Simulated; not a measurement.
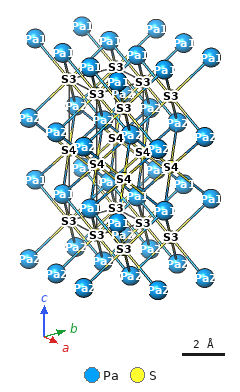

Starting structure of a crystal of PaS (built on the antiNiAs type) (coarse preliminary run). Style: ball-and-stick. Shown: the cell of the calculation, repeated 2 × 1 × 1 with one cell outlined, slightly off an axis.

Case: volume 19.889 Å^3/atom.

Level of theory: DFT LDA, scalar-relativistic, plane waves, PAW.

The input:
```yaml
crystal:
  lattice:
    - [3.6290092748, 0.0, 0.0]
    - [-1.8145046374, 3.1428142225, 0.0]
    - [0.0, 0.0, 6.9752479855]
  atoms:
    - { symbol: Pa, position: [0.3333333333, 0.6666666667, 0.25], spin: 0.05 }
    - { symbol: Pa, position: [0.6666666667, 0.3333333333, 0.75], spin: 0.05 }
    - { symbol: S, position: [0.0, 0.0, 0.0] }
    - { symbol: S, position: [0.0, 0.0, 0.5] }
basis:
  ecutwfc: 420
  ecutrho_ratio: 4
kpoints:
  mp_grid: { grid: [6, 6, 4] }
hamiltonian:
  xc: lda
scf:
  occupations: { method: gaussian, width: 0.05 }
output:
  forces: true
  stress: true
  eigenvalues: true
  populations: true
magnetization:
  spin_polarized: true
relax:
  f_tol: 0.01
  max_steps: 40
  cell: { stress_tol: 0.1, fix: [volume] }
```

Launched with:
```bash
dft run input.yaml --threads 4 --pin off --max-ram 4096MiB --backend cpu --events-out ev --progress --plain --runs-dir out
```

Question: Where does the relaxation end?

Answer: After 2 accepted moves (3 points after the start) the energy has fallen by 0.2 meV per atom. All forces vanish by symmetry, so only the cell relaxes. Pressure: 0.02 GPa at the start and −0.09 GPa at the end. The SCF was repeated once at an unchanged geometry on a basis and grid sized afresh for the cell, which shifted the energy by less than 0.05 meV per atom at most. No atom moves by more than 0.005 Å relative to the cell. The drawn cell changes at constant volume: a = b 3.629 → 3.620 Å (−0.2 %), c 6.975 → 7.008 Å (+0.5 %). The space group stays P6_3/mmc (No. 194). The program noted that the starting moments weren't kept. The run took roughly 60 core-seconds on a shared host.

Step by step:

| step | E − E(0), meV/atom | pressure, GPa | note |
| --- | --- | --- | --- |
| 0 | 0.00 | 0.02 |  |
| 1 | -0.06 | -0.20 |  |
| 2 | -0.23 | -0.09 |  |
| 3 | -0.22 | -0.09 | same geometry, new basis |

The structure at the end:

```
Pa S
1.0
     3.62042    0.00000    0.00000
    -1.81021    3.13537    0.00000
     0.00000    0.00000    7.00839
Pa S
2 2
Direct
  0.33333 0.66667 0.25000
  0.66667 0.33333 0.75000
  0.00000 0.00000 0.00000
  0.00000 0.00000 0.50000
```
